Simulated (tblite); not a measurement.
**Run report: C₁₄H₁₃BSe, geometry relaxation**

The run: geometry relaxation of C₁₄H₁₃BSe. Method and program: GFN2-xTB geometry optimisation, gas phase (tblite 0.8.0).

It belongs to a series of runs on one base structure; here: H replaced by B(CH3)2.

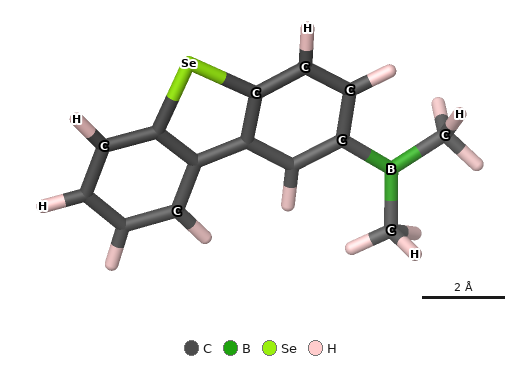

**Figure 1.** The input geometry (stick view, seen at a tilt).

**Key numbers**

```json
{"quantity": "outcome", "value": "converged"}
{"quantity": "total energy", "value": "−1115.7147 eV"}
{"quantity": "hardware", "value": "1 CPU thread, shared host"}
{"quantity": "wall time", "value": "2.2 s"}
{"quantity": "peak memory", "value": "0.18 GiB"}
```

**The input**
```
{"job": {"kind": "relax", "xc": "GFN2-xTB", "basis": "xTB"}, "charge": 0, "multiplicity": 1}
C     -4.328200     0.078300    -0.198500
B     -2.866100    -0.373900    -0.623500
C     -2.712500    -1.543500    -1.656700
C     -1.636900     0.402400    -0.035600
C     -1.848700     1.613600     0.586300
C     -0.728600     2.250400     1.075900
C      0.504700     1.664100     0.949800
Se     2.184200     2.493900     1.640200
C      2.991500     0.808700     0.881800
C      4.322900     0.514400     0.930300
C      4.796100    -0.670700     0.375900
C      3.842300    -1.491800    -0.191000
C      2.499600    -1.182800    -0.223800
C      2.024600     0.025000     0.323200
C      0.753400     0.466500     0.364900
C     -0.398600    -0.191000    -0.136300
H     -5.022300    -0.421700    -0.902500
H     -4.545400    -0.170500     0.870500
H     -4.479900     1.181700    -0.380700
H     -3.533300    -2.270800    -1.406500
H     -2.947200    -1.165000    -2.695800
H     -1.790100    -2.101200    -1.616000
H     -2.835300     2.046100     0.664100
H     -0.788800     3.210700     1.574000
H      5.003300     1.220700     1.395800
H      5.845800    -0.915000     0.413300
H      4.144900    -2.425400    -0.639000
H      1.803900    -1.873400    -0.695100
H     -0.275500    -1.151900    -0.634100
```

The first line tells a small driver script what to run in tblite; the rest is the geometry in Å.

Launched with:
```bash
OMP_NUM_THREADS=1 python <driver script> task.json out
```

**What the program printed**
```
step      E/eV     max force
  0   -1114.84018    4.609
  1   -1115.33518    2.351
  2   -1115.51083    0.680
  3   -1115.58626    0.497
  4   -1115.62629    0.478
  5   -1115.65043    0.397
  6   -1115.66763    0.254
  7   -1115.67674    0.189
  8   -1115.68471    0.181
  9   -1115.69100    0.196
 10   -1115.69544    0.119
 11   -1115.69806    0.092
 12   -1115.69973    0.098
 13   -1115.70088    0.080
 14   -1115.70163    0.062
 15   -1115.70215    0.045
 16   -1115.70263    0.056
 17   -1115.70311    0.051
 18   -1115.70350    0.040
 19   -1115.70379    0.036
 20   -1115.70406    0.040
 21   -1115.70440    0.050
 22   -1115.70480    0.042
 23   -1115.70522    0.045
 24   -1115.70561    0.050
 25   -1115.70596    0.042
 26   -1115.70626    0.037
 27   -1115.70650    0.033
 28   -1115.70669    0.030
 29   -1115.70689    0.032
 30   -1115.70711    0.036
 31   -1115.70731    0.028
 32   -1115.70745    0.022
 33   -1115.70756    0.020
 34   -1115.70768    0.026
 35   -1115.70784    0.030
 36   -1115.70805    0.042
 37   -1115.70827    0.044
 38   -1115.70845    0.032
 39   -1115.70861    0.031
 40   -1115.70877    0.033
 41   -1115.70896    0.040
 42   -1115.70917    0.041
 43   -1115.70935    0.027
 44   -1115.70951    0.024
 45   -1115.70966    0.025
 46   -1115.70980    0.028
 47   -1115.70990    0.024
 48   -1115.70998    0.019
 49   -1115.71003    0.014
 50   -1115.71009    0.015
 51   -1115.71015    0.021
 52   -1115.71021    0.018
 53   -1115.71027    0.019
 54   -1115.71034    0.017
 55   -1115.71040    0.016
 56   -1115.71046    0.014
 57   -1115.71050    0.015
 58   -1115.71055    0.013
 59   -1115.71061    0.018
 60   -1115.71070    0.021
 61   -1115.71081    0.021
 62   -1115.71095    0.025
 63   -1115.71112    0.029
 64   -1115.71131    0.032
 65   -1115.71150    0.032
 66   -1115.71166    0.031
 67   -1115.71181    0.026
 68   -1115.71198    0.029
 69   -1115.71221    0.034
 70   -1115.71238    0.059
 71   -1115.71258    0.037
 72   -1115.71273    0.026
 73   -1115.71293    0.025
 74   -1115.71304    0.019
 75   -1115.71320    0.023
 76   -1115.71328    0.024
 77   -1115.71337    0.024
 78   -1115.71350    0.025
 79   -1115.71372    0.024
 80   -1115.71391    0.022
 81   -1115.71402    0.025
 82   -1115.71413    0.023
 83   -1115.71424    0.030
 84   -1115.71439    0.023
 85   -1115.71452    0.026
 86   -1115.71461    0.019
 87   -1115.71467    0.014
 88   -1115.71471    0.010
```

**Trajectory as extended XYZ (Å, eV, eV/Å), 4 of the 89 frames kept, from step=0 to step=88**
```
29
Properties=species:S:1:pos:R:3:forces:R:3 step=0 energy=-1114.84018
C    -4.3282    0.0783   -0.1985   -0.2350   0.3600  -0.6370
B    -2.8661   -0.3739   -0.6235    0.0250   0.5050   0.2170
C    -2.7125   -1.5435   -1.6567   -1.5870  -0.3450  -0.2350
C    -1.6369    0.4024   -0.0356   -1.2780  -1.7140  -0.8970
C    -1.8487    1.6136    0.5863    0.8120   0.7860   0.4530
C    -0.7286    2.2504    1.0759   -0.4500   0.8390   0.4160
C     0.5047    1.6641    0.9498    1.2520   2.2390   1.3670
Se    2.1842    2.4939    1.6402   -0.3990  -1.5520  -0.8920
C     2.9915    0.8087    0.8818    0.0810   2.4290   1.2640
C     4.3229    0.5144    0.9303    1.1160   0.0650   0.1530
C     4.7961   -0.6707    0.3759   -0.4920   0.7350   0.3760
C     3.8423   -1.4918   -0.1910   -0.1070  -0.7250  -0.4000
C     2.4996   -1.1828   -0.2238   -0.1960   0.0480  -0.1060
C     2.0246    0.0250    0.3232    3.2660  -2.8060  -0.8840
C     0.7534    0.4665    0.3649   -4.4530  -0.7130  -0.9510
C    -0.3986   -0.1910   -0.1363    1.1530   0.2740   0.0710
H    -5.0223   -0.4217   -0.9025   -0.0790   0.2030   0.8740
H    -4.5454   -0.1705    0.8705   -0.0390   0.3160  -1.0860
H    -4.4799    1.1817   -0.3807    0.0920  -1.1070   0.5070
H    -3.5333   -2.2708   -1.4065    0.6780   0.4080  -0.5030
H    -2.9472   -1.1650   -2.6958    0.4900  -0.5570   1.0460
H    -1.7901   -2.1012   -1.6160    0.1530   0.0860  -0.3980
H    -2.8353    2.0461    0.6641    0.2180  -0.0150   0.0370
H    -0.7888    3.2107    1.5740   -0.1000   0.0050  -0.0180
H     5.0033    1.2207    1.3958   -0.0220  -0.1170  -0.0450
H     5.8458   -0.9150    0.4133   -0.0880  -0.0570  -0.0710
H     4.1449   -2.4254   -0.6390    0.1050  -0.1220  -0.0310
H     1.8039   -1.8734   -0.6951    0.1710   0.1650   0.1360
H    -0.2755   -1.1519   -0.6341   -0.0860   0.3660   0.2350
29
Properties=species:S:1:pos:R:3:forces:R:3 step=29 energy=-1115.70689
C    -4.3990    0.0929   -0.2439    0.0120   0.0030  -0.0100
B    -2.9393   -0.3666   -0.6414    0.0280   0.0100   0.0110
C    -2.7911   -1.5727   -1.6488   -0.0120  -0.0020   0.0070
C    -1.6852    0.3694   -0.0592    0.0060  -0.0060   0.0040
C    -1.7896    1.6138    0.5882   -0.0110  -0.0110  -0.0110
C    -0.6941    2.2768    1.1004   -0.0210  -0.0020   0.0040
C     0.5597    1.6961    0.9840   -0.0160   0.0160   0.0000
Se    2.1937    2.4142    1.6058   -0.0040   0.0270   0.0140
C     3.0078    0.8523    0.9087    0.0070  -0.0070  -0.0010
C     4.3594    0.5520    0.9525    0.0140  -0.0110  -0.0010
C     4.7971   -0.6354    0.3981    0.0040  -0.0120  -0.0090
C     3.8951   -1.5121   -0.1932   -0.0010  -0.0070  -0.0030
C     2.5491   -1.2110   -0.2373    0.0000  -0.0120  -0.0040
C     2.0822   -0.0218    0.3137   -0.0110  -0.0040  -0.0050
C     0.7165    0.4500    0.3535   -0.0100   0.0080   0.0050
C    -0.4079   -0.1842   -0.1562   -0.0100  -0.0160  -0.0050
H    -5.1744   -0.4114   -0.8157   -0.0080  -0.0040   0.0090
H    -4.5864   -0.1214    0.8088    0.0140   0.0130  -0.0060
H    -4.5510    1.1640   -0.3642    0.0080   0.0020   0.0010
H    -3.5524   -2.3336   -1.4889   -0.0130  -0.0040  -0.0120
H    -2.9474   -1.1986   -2.6621   -0.0060   0.0000   0.0110
H    -1.8235   -2.0670   -1.6469   -0.0130  -0.0080  -0.0200
H    -2.7618    2.0739    0.6824    0.0080   0.0070   0.0090
H    -0.8083    3.2346    1.5893    0.0160  -0.0070  -0.0050
H     5.0584    1.2350    1.4128   -0.0100   0.0210   0.0100
H     5.8476   -0.8837    0.4239    0.0070   0.0050   0.0050
H     4.2517   -2.4371   -0.6218    0.0020   0.0060   0.0030
H     1.8536   -1.8967   -0.6982    0.0040   0.0000  -0.0010
H    -0.2805   -1.1436   -0.6332    0.0150  -0.0040  -0.0010
29
Properties=species:S:1:pos:R:3:forces:R:3 step=59 energy=-1115.71061
C    -4.3875    0.1154   -0.2283   -0.0050   0.0000   0.0010
B    -2.9436   -0.3793   -0.6436   -0.0070   0.0000   0.0000
C    -2.8377   -1.5736   -1.6692    0.0080   0.0030   0.0060
C    -1.6787    0.3391   -0.0651    0.0020   0.0060   0.0010
C    -1.7900    1.5829    0.5821    0.0000   0.0080   0.0090
C    -0.7001    2.2531    1.0944    0.0060   0.0010   0.0000
C     0.5564    1.6794    0.9782    0.0020  -0.0040   0.0000
Se    2.1823    2.4115    1.6055   -0.0050  -0.0120  -0.0060
C     3.0086    0.8529    0.9124   -0.0120   0.0050   0.0000
C     4.3627    0.5656    0.9645   -0.0100   0.0030   0.0000
C     4.8141   -0.6175    0.4120    0.0030   0.0050   0.0020
C     3.9221   -1.5011   -0.1841   -0.0020  -0.0020  -0.0020
C     2.5733   -1.2139   -0.2348   -0.0070   0.0140   0.0030
C     2.0918   -0.0286    0.3133   -0.0090   0.0050   0.0050
C     0.7217    0.4332    0.3487   -0.0090  -0.0010   0.0010
C    -0.3990   -0.2091   -0.1627    0.0040   0.0010  -0.0030
H    -5.1886   -0.4148   -0.7377    0.0030  -0.0120   0.0030
H    -4.5434   -0.0152    0.8426    0.0070   0.0040   0.0030
H    -4.5295    1.1772   -0.4233    0.0040   0.0010  -0.0110
H    -3.6132   -2.3206   -1.5089    0.0100   0.0010  -0.0040
H    -3.0066   -1.1779   -2.6723    0.0010  -0.0030   0.0060
H    -1.8803   -2.0866   -1.6949    0.0010  -0.0030  -0.0070
H    -2.7639    2.0373    0.6784   -0.0050   0.0110   0.0050
H    -0.8173    3.2111    1.5817    0.0030  -0.0020   0.0010
H     5.0479    1.2592    1.4305    0.0050  -0.0060  -0.0030
H     5.8666   -0.8556    0.4440    0.0120  -0.0050   0.0000
H     4.2885   -2.4218   -0.6120    0.0120  -0.0130  -0.0040
H     1.8881   -1.9070   -0.6998   -0.0030   0.0020   0.0000
H    -0.2646   -1.1674   -0.6407   -0.0080  -0.0070  -0.0050
29
Properties=species:S:1:pos:R:3:forces:R:3 step=88 energy=-1115.71471
C    -4.3845    0.1055   -0.2172   -0.0010  -0.0020   0.0020
B    -2.9410   -0.3851   -0.6373    0.0000   0.0040   0.0080
C    -2.8286   -1.5580   -1.6867    0.0020   0.0030  -0.0010
C    -1.6800    0.3384   -0.0583    0.0030   0.0010   0.0010
C    -1.7937    1.5787    0.5961    0.0000   0.0000  -0.0020
C    -0.7027    2.2467    1.1098   -0.0040   0.0040  -0.0040
C     0.5541    1.6739    0.9905   -0.0090  -0.0040  -0.0030
Se    2.1800    2.4018    1.6213    0.0020  -0.0010  -0.0010
C     3.0064    0.8479    0.9185   -0.0010   0.0070  -0.0020
C     4.3603    0.5592    0.9675   -0.0010   0.0040   0.0000
C     4.8108   -0.6227    0.4113    0.0020   0.0030   0.0000
C     3.9179   -1.5039   -0.1875    0.0000   0.0020   0.0010
C     2.5697   -1.2130   -0.2384   -0.0010  -0.0020   0.0030
C     2.0894   -0.0297    0.3148    0.0000  -0.0020   0.0060
C     0.7198    0.4320    0.3533   -0.0010  -0.0020  -0.0050
C    -0.4000   -0.2069   -0.1627   -0.0010  -0.0050   0.0020
H    -5.1802   -0.5528   -0.5578   -0.0020   0.0070   0.0000
H    -4.4871    0.2159    0.8613    0.0060   0.0000  -0.0050
H    -4.5825    1.0900   -0.6424   -0.0030  -0.0060   0.0020
H    -3.5718   -2.3345   -1.5158    0.0000  -0.0010   0.0020
H    -3.0435   -1.1526   -2.6767   -0.0050   0.0030  -0.0040
H    -1.8562   -2.0377   -1.7531    0.0050  -0.0010  -0.0030
H    -2.7687    2.0316    0.6939    0.0050   0.0010   0.0000
H    -0.8187    3.2026    1.6013   -0.0020   0.0010   0.0030
H     5.0475    1.2506    1.4336    0.0030  -0.0030   0.0050
H     5.8633   -0.8615    0.4430    0.0030  -0.0040  -0.0010
H     4.2843   -2.4248   -0.6165   -0.0010   0.0020  -0.0020
H     1.8824   -1.9025   -0.7056    0.0010  -0.0040  -0.0030
H    -0.2667   -1.1612   -0.6494    0.0000  -0.0040   0.0040
```

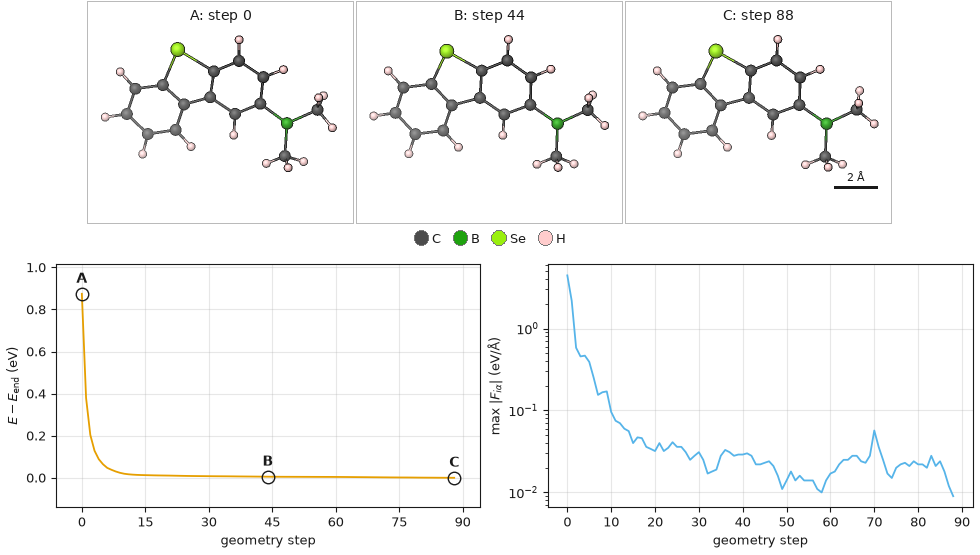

**Figure 2.** Frames of the relaxation (ball-and-stick view, seen at a tilt) above the curves, on which the letters mark them (steps are counted from 0).

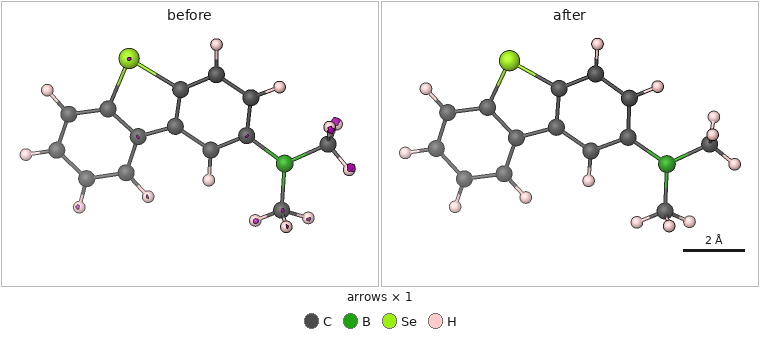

**Figure 3.** Before (left) and after (right) the relaxation, at one scale (ball-and-stick view, seen at a tilt). The pink arrows give the displacements, at true length. The largest move after the best rigid fit is that of H17, 0.40 Å. Largest moves by element: H 0.40 Å, C 0.12 Å, Se 0.09 Å, B 0.08 Å. Among the contacts that change: Se8–C9 2.017 → 1.895 Å, C7–Se8 1.996 → 1.890 Å, C14–C15 1.346 → 1.446 Å, C7–C15 1.356 → 1.406 Å. Among the angles that change: B2–C1–H17 106.2° → 113.4°, B2–C3–H20 105.3° → 112.2°, C5–C4–C16 123.4° → 117.0°. The energy falls by 0.875 eV in 88 geometry steps. The largest force component goes from 4.5 to 0.009 eV/Å. (Atoms are counted from 1 in the order of the input.)

Hardware used: one thread of Arm Neoverse N1. The machine was shared with other jobs.
